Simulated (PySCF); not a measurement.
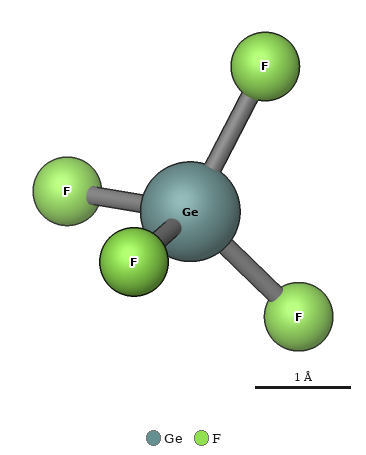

Fig. 1: The input geometry (ball-and-stick view, seen at a tilt). Sticks mark near contacts.

Run report: GeF₄ (charge +1), geometry relaxation

- system: GeF₄, charge +1, multiplicity 2
- method: PBE0-D3(BJ)/def2-SVP geometry optimisation, gas phase (PySCF 2.14.0)

## Output
```
step   0  E = -2474.74118828  max force = 0.009958
step   1  E = -2474.74626072  max force = 0.033054
step   2  E = -2474.74998033  max force = 0.033481
step   3  E = -2474.75593031  max force = 0.025979
step   4  E = -2474.76185316  max force = 0.015893
step   5  E = -2474.53283783  max force = 0.475912
step   6  E = -2474.75957924  max force = 0.030078
step   7  E = -2474.76515569  max force = 0.004027
step   8  E = -2474.76528577  max force = 0.003544
step   9  E = -2474.76547994  max force = 0.002015
step  10  E = -2474.76550852  max force = 0.000948
step  11  E = -2474.76552035  max force = 0.000439
optimisation converged
```

## Trajectory as extended XYZ (Å, eV, eV/Å), 12 frames, from step=0 to step=11
```
5
Properties=species:S:1:pos:R:3:forces:R:3 step=0 energy=-67341.13777
Ge    0.0201   -0.0257    0.0042    0.2061  -0.2083   0.2959
F    -0.8338    0.6768   -1.3322   -0.2577   0.3176  -0.0345
F     1.2355   -1.0088   -0.5826    0.5120  -0.3142  -0.2155
F     0.6903    1.2523    0.9583   -0.1461   0.1691  -0.1287
F    -1.0871   -0.9315    0.9316   -0.3144   0.0357   0.0828
5
Properties=species:S:1:pos:R:3:forces:R:3 step=1 energy=-67341.27580
Ge    0.0664   -0.0973    0.0220    0.6287  -1.6997   0.5818
F    -0.8619    0.7380   -1.2316   -0.1502   0.4448  -0.1925
F     1.3237   -1.0558   -0.5811   -0.7263   0.6051   0.2420
F     0.6502    1.3023    0.8660   -0.2154   0.1862  -0.2135
F    -1.1534   -0.9241    0.9039    0.4631   0.4635  -0.4178
5
Properties=species:S:1:pos:R:3:forces:R:3 step=2 energy=-67341.37702
Ge    0.0780   -0.1305    0.0389   -0.2008  -1.7217   0.9954
F    -0.8398    0.7609   -1.2031   -0.0975   0.7464  -0.3289
F     1.3166   -1.0566   -0.5840   -0.0317   0.1660  -0.0822
F     0.6211    1.3132    0.8324   -0.1650   0.4475  -0.2683
F    -1.1510   -0.9238    0.8951    0.4950   0.3617  -0.3160
5
Properties=species:S:1:pos:R:3:forces:R:3 step=3 energy=-67341.53893
Ge    0.0773   -0.1763    0.0626   -0.1584  -1.3359   0.6420
F    -0.8001    0.8144   -1.1671    0.1215   0.7200  -0.0883
F     1.3215   -1.0676   -0.5923    0.0051   0.1177  -0.0634
F     0.5775    1.3332    0.7714   -0.2464   0.3697  -0.4003
F    -1.1513   -0.9405    0.9047    0.2781   0.1285  -0.0899
5
Properties=species:S:1:pos:R:3:forces:R:3 step=4 energy=-67341.70009
Ge    0.0752   -0.2224    0.0816   -0.1219  -0.8172   0.1375
F    -0.7433    0.8835   -1.1118    0.2219   0.4537   0.1276
F     1.3266   -1.0803   -0.6016   -0.0211   0.0597   0.0069
F     0.5191    1.3514    0.6876   -0.2043   0.3240  -0.3034
F    -1.1526   -0.9690    0.9235    0.1253  -0.0201   0.0314
5
Properties=species:S:1:pos:R:3:forces:R:3 step=5 energy=-67335.46827
Ge    0.0631   -0.3658    0.1103    0.3455  -0.5191   0.1440
F    -0.4641    1.1557   -0.7874  -15.4520  -4.8858 -24.4724
F     1.3375   -1.1186   -0.6362    0.1523  -0.1666  -0.2073
F     0.2195    1.3819    0.2983   15.3784   5.7918  24.3809
F    -1.1310   -1.0900    0.9943   -0.4242  -0.2203   0.1547
5
Properties=species:S:1:pos:R:3:forces:R:3 step=6 energy=-67341.63822
Ge    0.0691   -0.2950    0.0983   -0.2857  -0.1549  -0.4523
F    -0.6233    1.0117   -0.9818   -0.8304  -0.4479  -1.2771
F     1.3319   -1.1061   -0.6130    0.0101  -0.0437   0.0793
F     0.3944    1.3771    0.5158    1.0584   0.7508   1.5467
F    -1.1472   -1.0246    0.9600    0.0476  -0.1042   0.1034
5
Properties=species:S:1:pos:R:3:forces:R:3 step=7 energy=-67341.78996
Ge    0.0596   -0.2666    0.0792   -0.1794   0.0672  -0.2071
F    -0.6806    0.9670   -1.0637    0.1622  -0.1085   0.1757
F     1.3275   -1.0940   -0.6045    0.0143  -0.0192  -0.0026
F     0.4561    1.3684    0.6110   -0.0100   0.1162  -0.0096
F    -1.1377   -1.0116    0.9572    0.0128  -0.0557   0.0437
5
Properties=species:S:1:pos:R:3:forces:R:3 step=8 energy=-67341.79350
Ge    0.0540   -0.2677    0.0737   -0.1514   0.0389  -0.1822
F    -0.6725    0.9722   -1.0597    0.1222  -0.1045   0.1365
F     1.3252   -1.0935   -0.6072    0.0024  -0.0084   0.0045
F     0.4523    1.3700    0.6115    0.0066   0.1072   0.0151
F    -1.1340   -1.0178    0.9610    0.0203  -0.0332   0.0261
5
Properties=species:S:1:pos:R:3:forces:R:3 step=9 energy=-67341.79878
Ge    0.0310   -0.2716    0.0497    0.0117  -0.0700  -0.0448
F    -0.6417    0.9890   -1.0433   -0.0647  -0.0045  -0.0756
F     1.3141   -1.0907   -0.6183   -0.0010   0.0031   0.0086
F     0.4417    1.3748    0.6201    0.0621   0.0614   0.1036
F    -1.1201   -1.0384    0.9711   -0.0081   0.0100   0.0082
5
Properties=species:S:1:pos:R:3:forces:R:3 step=10 energy=-67341.79956
Ge    0.0322   -0.2712    0.0495   -0.0091  -0.0232  -0.0470
F    -0.6461    0.9881   -1.0457   -0.0171  -0.0191  -0.0102
F     1.3147   -1.0906   -0.6191   -0.0011   0.0040   0.0061
F     0.4452    1.3737    0.6249    0.0267   0.0271   0.0488
F    -1.1210   -1.0369    0.9697    0.0005   0.0112   0.0024
5
Properties=species:S:1:pos:R:3:forces:R:3 step=11 energy=-67341.79988
Ge    0.0297   -0.2715    0.0442    0.0003  -0.0029  -0.0226
F    -0.6469    0.9906   -1.0441    0.0009  -0.0078   0.0163
F     1.3139   -1.0895   -0.6228   -0.0006   0.0033   0.0008
F     0.4486    1.3709    0.6338    0.0015  -0.0015   0.0065
F    -1.1203   -1.0374    0.9682   -0.0021   0.0089  -0.0011
```

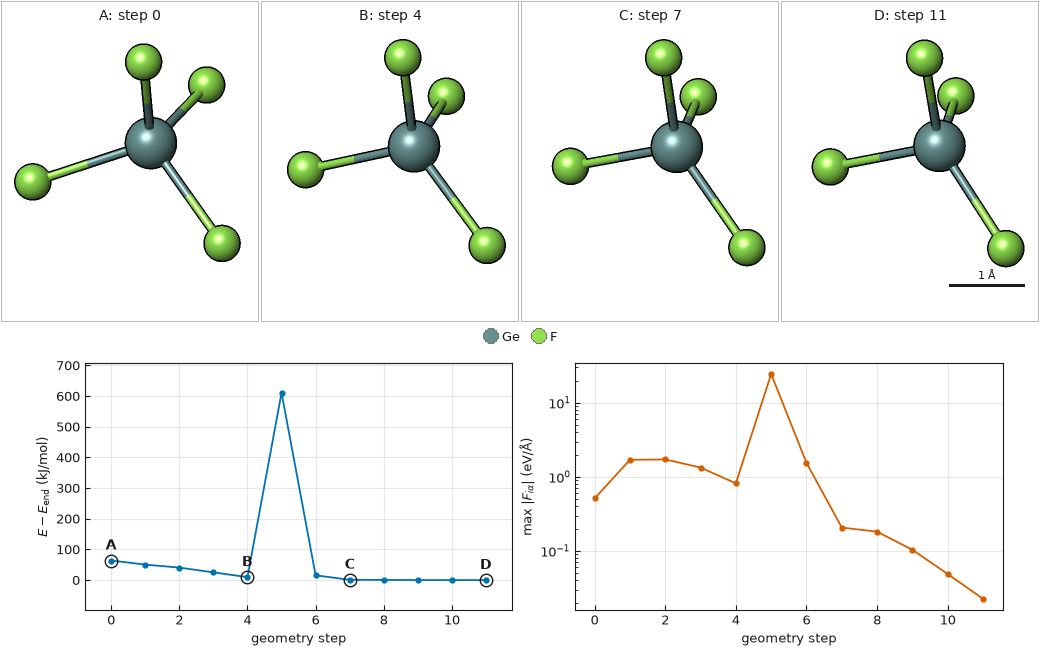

Fig. 2: Frames of the relaxation (ball-and-stick view, seen at a tilt) above the curves, on which the letters mark them (steps are counted from 0).

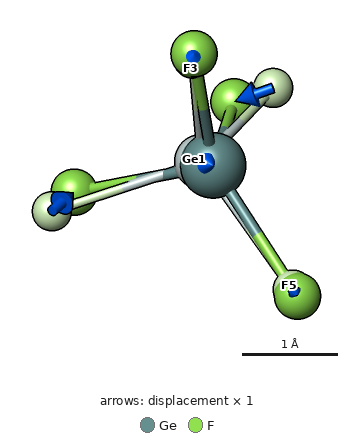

Fig. 3: Start (faint) and end (solid) with the displacements as blue arrows, at true length (ball-and-stick view, seen at a tilt). The two geometries are laid on each other by the best rigid fit. The largest moves after the best rigid fit, 0.44 Å, are those of F2 and F4. Largest moves by element: F 0.44 Å, Ge 0.25 Å. Among the contacts that change: Ge1–F4 1.730 → 1.795 Å, Ge1–F2 1.735 → 1.799 Å, Ge1–F5 1.705 → 1.662 Å, Ge1–F3 1.670 → 1.662 Å. Among the angles that change: F2–Ge1–F4 108.4° → 69.2°, F3–Ge1–F5 110.6° → 122.1°, F2–Ge1–F5 108.3° → 113.5°. After 11 geometry steps the energy has fallen by 63.9 kJ/mol. Largest force component: 0.51 eV/Å at the start, 0.023 eV/Å at the end. (Atoms are counted from 1 in the order of the input.)

This output came from the following input.

## The input
```
{"job": {"xc": "PBE0", "basis": "def2-SVP", "d3": "d3bj", "grid": 2, "kind": "geom", "shake": 0.01}, "charge": 1, "multiplicity": 2}
Ge     0.020087    -0.025670     0.004211
F     -0.833827     0.676800    -1.332193
F      1.235544    -1.008779    -0.582628
F      0.690261     1.252316     0.958334
F     -1.087116    -0.931492     0.931571
```

The first line tells a small driver script what to run in PySCF; the rest is the geometry in Å.

Run as:
```bash
OMP_NUM_THREADS=1 python <driver script> task.json out
```

## Results in brief

```tsv
quantity	value
outcome	converged
total energy	−2474.765520 hartree
⟨S²⟩	0.757
point group	C2v
hardware	1 CPU thread, shared host
wall time	2.7 min
peak memory	0.44 GiB
```

Hardware: one thread of Arm Neoverse N1. The machine was shared with other jobs.
